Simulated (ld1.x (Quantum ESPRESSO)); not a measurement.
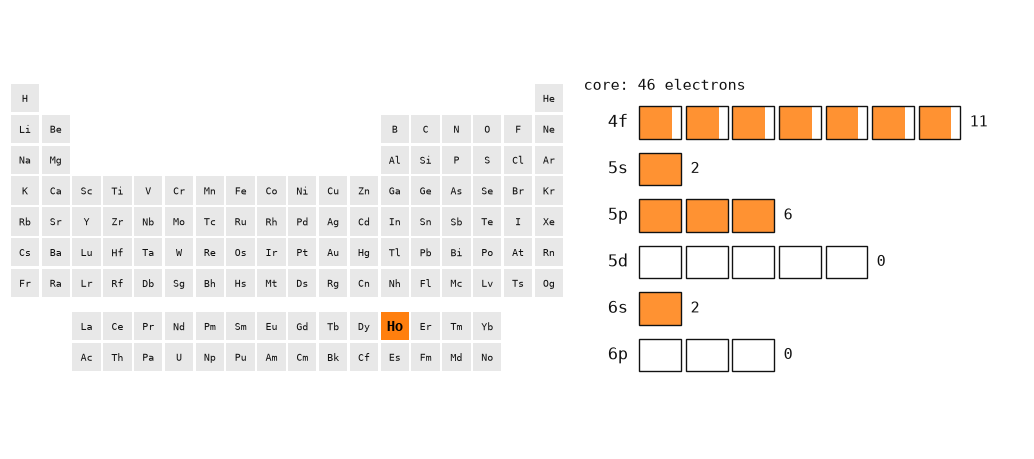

Left, the place of holmium in the periodic table; right, the valence shells of the reference configuration: a box for each of the 2l + 1 orbitals, shaded by the share of the shell that is filled, with the electron count at the right. The shells are those of the unaltered input.

## Pseudopotential generation, with input and output: Ho

Holmium (Ho, Z = 67), core [Kr] 4d10, reference valence 4f11 5s2 5p6 5d0 6s2 6p0, valence charge 21. (This line and the method describe the unaltered input from which the odd one was made.) Level asked for: ultrasoft potential, revPBE, fully relativistic, made with ld1.x (Quantum ESPRESSO) 7.5.

### Input
```
 &input
   title='Ho', zed=67., rel=2, dft='REVPBE', iswitch=3,
   config='[Xe] 4f11 5d0 6s2 6p0', rel_dist='average',
   nld=7, rlderiv=4.45, eminld=-6.0, emaxld=5.0, deld=0.02
 /
 &inputp
   pseudotype=3, tm=.true., lloc=-1, rcloc=2.30,
   nlcc=.false.,
   which_augfun='PSQ', rmatch_augfun=7.00,
   file_pseudopw='Ho.UPF', file_wfcaegen='ae.wfc', file_wfcncgen='nc.wfc', file_beta='beta', file_chi='chi', file_wfcusgen='us.wfc'
 /
8
5S  1  0   2.00   0.00  1.65  1.95  0.0
6S  2  0   2.00   0.00  1.65  1.95  0.0
5P  2  1   6.00   0.00  2.60  3.00  0.0
6P  3  1   0.00   0.00  2.60  3.00  0.0
5D  3  2   0.00   0.00  3.35  4.10  0.0
5D  3  2   0.00   0.25  3.35  4.10  0.0
4F  4  3  11.00   0.00  1.15  1.25  0.0
4F  4  3   0.00   0.10  1.15  1.25  0.0
 &test
   configts(1)='4f11 5s2 5p6 5d0 6s2 6p0'
 /
```

Hardware: 1 CPU thread, shared host.

Command:
```bash
ld1.x < Ho.in > Ho.out
```

### Log
```
     Program LD1 v.7.5
     --------------------------- All-electron run ----------------------------

     Ho
     dirac relativistic calculation

     atomic number is 67.00
     dft =REVPBE   lsd =0 sic =0 latt =0  beta=0.20 tr2=1.0E-14
     Exchange-correlation= REVPBE
                           (   1   4   4   4   0   0   0)
     mesh =1265 r(mesh) =  99.01857 a.u. xmin = -7.00 dx = 0.01250
     1 Ry =  13.60569312 eV, c = 137.03599908

     n l j   nl                  e(Ry)          e(Ha)          e(eV)
     Spin orbit split results
     1 0 0.5 1S 1( 2.00)     -4074.6537     -2037.3269    -55438.4879
     2 0 0.5 2S 1( 2.00)      -681.1646      -340.5823     -9267.7164
     2 1 0.5 2P 1( 2.00)      -648.2161      -324.1081     -8819.4298
     2 1 1.5 2P 1( 4.00)      -585.2329      -292.6164     -7962.4991
     3 0 0.5 3S 1( 2.00)      -152.1329       -76.0664     -2069.8735
     3 1 0.5 3P 1( 2.00)      -137.7391       -68.8695     -1874.0356
     3 1 1.5 3P 1( 4.00)      -124.5825       -62.2913     -1695.0317
     4 0 0.5 4S 1( 2.00)       -30.0523       -15.0261      -408.8821
     4 1 0.5 4P 1( 2.00)       -24.3394       -12.1697      -331.1541
     4 1 1.5 4P 1( 4.00)       -21.3903       -10.6952      -291.0303
     3 2 1.5 3D 1( 4.00)       -99.9502       -49.9751     -1359.8923
     3 2 2.5 3D 1( 6.00)       -97.0760       -48.5380     -1320.7868
     5 0 0.5 5S 1( 2.00)        -3.6957        -1.8479       -50.2831
     5 1 0.5 5P 1( 2.00)        -2.1621        -1.0810       -29.4164
     5 1 1.5 5P 1( 4.00)        -1.7946        -0.8973       -24.4161
     4 2 1.5 4D 1( 4.00)       -11.9967        -5.9983      -163.2230
     4 2 2.5 4D 1( 6.00)       -11.4616        -5.7308      -155.9431
     4 3 2.5 4F 1( 4.71)        -0.2693        -0.1346        -3.6634
     4 3 3.5 4F 1( 6.29)        -0.1975        -0.0988        -2.6872
     5 2 1.5 5D 1( 0.00)        -0.0818        -0.0409        -1.1130
     5 2 2.5 5D 1( 0.00)        -0.0683        -0.0341        -0.9289
     6 0 0.5 6S 1( 2.00)        -0.2748        -0.1374        -3.7387
     6 1 0.5 6P 1( 0.00)        -0.0954        -0.0477        -1.2974
     6 1 1.5 6P 1( 0.00)        -0.0798        -0.0399        -1.0851
     Averaged results
     1 0     1S 1( 2.00)     -4074.6537     -2037.3269    -55438.4879
     2 0     2S 1( 2.00)      -681.1646      -340.5823     -9267.7164
     2 1     2P 1( 6.00)      -606.2273      -303.1137     -8248.1427
     3 0     3S 1( 2.00)      -152.1329       -76.0664     -2069.8735
     3 1     3P 1( 6.00)      -128.9680       -64.4840     -1754.6997
     4 0     4S 1( 2.00)       -30.0523       -15.0261      -408.8821
     4 1     4P 1( 6.00)       -22.3733       -11.1867      -304.4049
     3 2     3D 1(10.00)       -98.2257       -49.1129     -1336.4290
     5 0     5S 1( 2.00)        -3.6957        -1.8479       -50.2831
     5 1     5P 1( 6.00)        -1.9171        -0.9585       -26.0829
     4 2     4D 1(10.00)       -11.6756        -5.8378      -158.8550
     4 3     4F 1(11.00)        -0.2283        -0.1141        -3.1056
     5 2     5D 1( 0.00)        -0.0737        -0.0368        -1.0025
     6 0     6S 1( 2.00)        -0.2748        -0.1374        -3.7387
     6 1     6P 1( 0.00)        -0.0850        -0.0425        -1.1559

     final scf error:  2.0E-15 reached in  30 iterations

     Etot =  -25257.549431 Ry,  -12628.774715 Ha, -343646.466594 eV

     Ekin =   27796.534036 Ry,   13898.267018 Ha,  378191.111975 eV
     Encl =  -62391.597508 Ry,  -31195.798754 Ha, -848880.929143 eV
     Eh   =    9881.746660 Ry,    4940.873330 Ha,  134448.012576 eV
     Exc  =    -544.232619 Ry,    -272.116310 Ha,   -7404.662003 eV

     normalization and overlap integrals

     s(1S/1S) =  1.000000  <r> =   0.0207  <r2> =    0.0006  r(max) =   0.0132
     s(2S/2S) =  1.000000  <r> =   0.0875  <r2> =    0.0091  r(max) =   0.0749
     s(2P/2P) =  1.000000  <r> =   0.0729  <r2> =    0.0066  r(max) =   0.0569
     s(2P/2P) =  1.000000  <r> =   0.0801  <r2> =    0.0078  r(max) =   0.0621
     s(3S/3S) =  1.000000  <r> =   0.2294  <r2> =    0.0603  r(max) =   0.2113
     s(3P/3P) =  1.000000  <r> =   0.2191  <r2> =    0.0559  r(max) =   0.1985
     s(3P/3P) =  1.000000  <r> =   0.2326  <r2> =    0.0628  r(max) =   0.2113
     s(4S/4S) =  1.000000  <r> =   0.5187  <r2> =    0.3040  r(max) =   0.4821
     s(4P/4P) =  1.000000  <r> =   0.5285  <r2> =    0.3182  r(max) =   0.4881
     s(4P/4P) =  1.000000  <r> =   0.5595  <r2> =    0.3564  r(max) =   0.5131
     s(3D/3D) =  1.000000  <r> =   0.2053  <r2> =    0.0496  r(max) =   0.1687
     s(3D/3D) =  1.000000  <r> =   0.2095  <r2> =    0.0515  r(max) =   0.1708
     s(5S/5S) =  1.000000  <r> =   1.2777  <r2> =    1.8403  r(max) =   1.1420
     s(5P/5P) =  1.000000  <r> =   1.4449  <r2> =    2.3805  r(max) =   1.2465
     s(5P/5P) =  1.000000  <r> =   1.5553  <r2> =    2.7633  r(max) =   1.3268
     s(4D/4D) =  1.000000  <r> =   0.5901  <r2> =    0.4046  r(max) =   0.5196
     s(4D/4D) =  1.000000  <r> =   0.6011  <r2> =    0.4197  r(max) =   0.5261
     s(4F/4F) =  1.000000  <r> =   0.8437  <r2> =    0.9934  r(max) =   0.5196
     s(4F/4F) =  1.000000  <r> =   0.8673  <r2> =    1.0688  r(max) =   0.5261
     s(5D/5D) =  1.000000  <r> =   3.5184  <r2> =   16.3118  r(max) =   2.0551
     s(5D/5D) =  1.000000  <r> =   3.7603  <r2> =   18.7201  r(max) =   2.1336
     s(6S/6S) =  1.000000  <r> =   4.0903  <r2> =   19.1102  r(max) =   3.4740
     s(6P/6P) =  1.000000  <r> =   5.7124  <r2> =   37.9837  r(max) =   4.5168
     s(6P/6P) =  1.000000  <r> =   6.1594  <r2> =   44.1360  r(max) =   4.8686

     ------------------------ End of All-electron run ------------------------

     --------------------- Generating US pseudopotential ---------------------

      Generating local potential from pseudized AE potential:
      Matching radius rcloc =   2.3000

      Local pseudo, rcloc= 2.329 Estimated cut-off energy=     4.63 Ry

     Fully relativistic calculation: |psi|^2

     Wfc 5S LC norm =  0.99971017 SC norm =  0.00028983 missing  0.00000000

     Wfc 6S LC norm =  0.99997392 SC norm =  0.00002527 missing  0.00000081

     Wfc 5P LC norm =  0.99977448 SC norm =  0.00022552 missing  0.00000000

     Wfc 5P LC norm =  0.99980452 SC norm =  0.00019548 missing  0.00000000

     Wfc 6P LC norm =  0.99998745 SC norm =  0.00001248 missing  0.00000006

     Wfc 6P LC norm =  0.99998907 SC norm =  0.00000940 missing  0.00000153

     Wfc 5D LC norm =  0.99995448 SC norm =  0.00004550 missing  0.00000001

     Wfc 5D LC norm =  0.99995979 SC norm =  0.00003888 missing  0.00000133

     Wfc 4F LC norm =  0.99939652 SC norm =  0.00060348 missing  0.00000000

     Wfc 4F LC norm =  0.99941326 SC norm =  0.00058672 missing  0.00000001
      Wfc-us  5S rcutus= 1.955  Estimated cut-off energy=    14.21 Ry
      Wfc-us  6S rcutus= 1.955  Estimated cut-off energy=    28.17 Ry
      Wfc-us  5P rcutus= 2.990  Estimated cut-off energy=     9.96 Ry
      Wfc-us  5P rcutus= 2.990  Estimated cut-off energy=     9.81 Ry
      Wfc-us  6P rcutus= 2.990  Estimated cut-off energy=    18.65 Ry
      Wfc-us  6P rcutus= 2.990  Estimated cut-off energy=    18.43 Ry
      Wfc-us  5D rcutus= 4.138  Estimated cut-off energy=     6.69 Ry
      Wfc-us  5D rcutus= 4.138  Estimated cut-off energy=     6.67 Ry
      Wfc-us  5D rcutus= 4.138  Estimated cut-off energy=    11.57 Ry
      Wfc-us  5D rcutus= 4.138  Estimated cut-off energy=    11.15 Ry
      Wfc-us  4F rcutus= 1.246  Estimated cut-off energy=   102.07 Ry
      Wfc-us  4F rcutus= 1.246  Estimated cut-off energy=   101.94 Ry
      Wfc-us  4F rcutus= 1.246  Estimated cut-off energy=   106.28 Ry
      Wfc-us  4F rcutus= 1.246  Estimated cut-off energy=   105.04 Ry

     Message from routine find_qi:
     qmax not found

 %%%%%%%%%%%%%%%%%%%%%%%%%%%%%%%%%%%%%%%%%%%%%%%%%%%%%%%%%%%%%%%%%%%%%%%%%%%%%%
     Error in routine compute_q_3bess (1):
     problem with the q_i coefficients
 %%%%%%%%%%%%%%%%%%%%%%%%%%%%%%%%%%%%%%%%%%%%%%%%%%%%%%%%%%%%%%%%%%%%%%%%%%%%%%

     stopping ...
```

### What the run reported

| quantity | value |
| --- | --- |
| outcome | ended with an error |
| wall time | 0.82 s |

### Diagnosis

The input is odd on purpose: augmentation radius set to 7.00 bohr. The generator stopped with the message “compute_q_3bess: problem with the q_i coefficients”. In words: no Bessel wave vectors were found that match the logarithmic derivative at the chosen radius.
